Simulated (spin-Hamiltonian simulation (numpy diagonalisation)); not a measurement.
# A muon bound to an electron: polarisation and precession

Computed from the exact levels of a muon and an electron spin that couple to one another. The muon's hyperfine coupling is 136 MHz along its axis and −67.9 MHz across it; the field makes 70.5° with the axis. In the right-hand plot larger points have a larger amplitude, and those under 0.02 are left out.

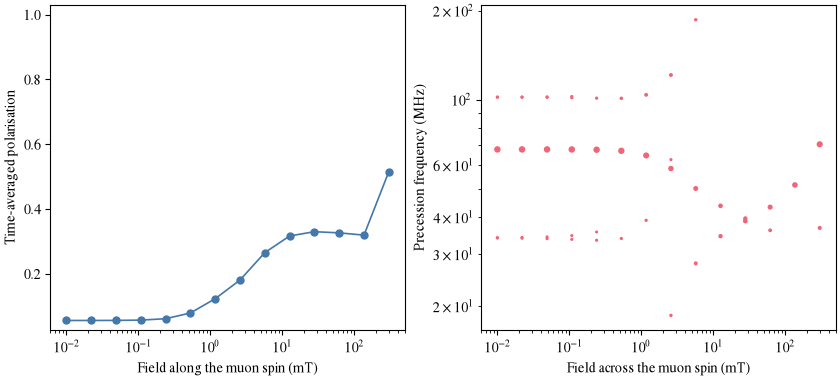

At the lowest field the muon keeps 6 % of its polarisation on average; at 300 mT along its spin it keeps 52 %.
